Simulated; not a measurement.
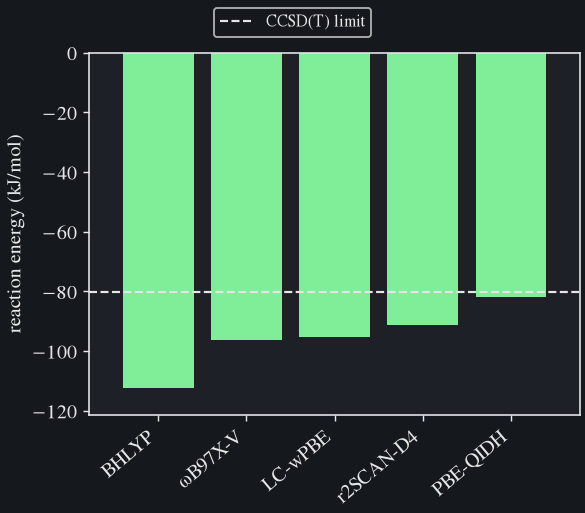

Electronic reaction energy of CH₉SbSi₂ (C[SiH]([SiH3])[SbH2]) + HF (F) → CH₇FSi₂ (C[SiH](F)[SiH3]) + SbH₃ ([SbH3]) (SMILES in brackets) at several levels (functionals in def2-TZVPP unless a basis is named), isolated molecules at PBE0-D4 triple-zeta geometries, minima by their frequencies, no zero-point or thermal terms. The line is frozen-core CCSD(T) at the basis limit (MP2 extrapolated from triple and quadruple zeta, plus CCSD(T) less MP2 in a smaller set). PBE-QIDH holds a correlation term that converges slowly with the basis, so part of the distance to the limit is basis error. No dispersion term is added to BHLYP, LC-wPBE and PBE-QIDH. Core potentials past Kr. The limit lies 7.6 kJ/mol from CCSD(T)/def2-TZVPP, so the line itself is uncertain by a part of that.

What do zero-point energy and temperature add?

Zero-point change −4.1 kJ/mol; at 298.15 K and 1 bar the CCSD(T) limit plus thermal terms gives an enthalpy of reaction of −87.8 and a free energy of −88.1 kJ/mol (harmonic PBE0-D4 modes, ideal gas).

Which level comes closest to the line (CCSD(T) limit), and which misses most?

Closest PBE-QIDH (−81.8 kJ/mol), against −80.2 kJ/mol; farthest BHLYP (−112.4 kJ/mol).

Known limits of this run: outer-core shells are correlated without core-valence functions, which makes the correlated values less sure; spin-orbit coupling is left out, and with Sb it can shift these values.
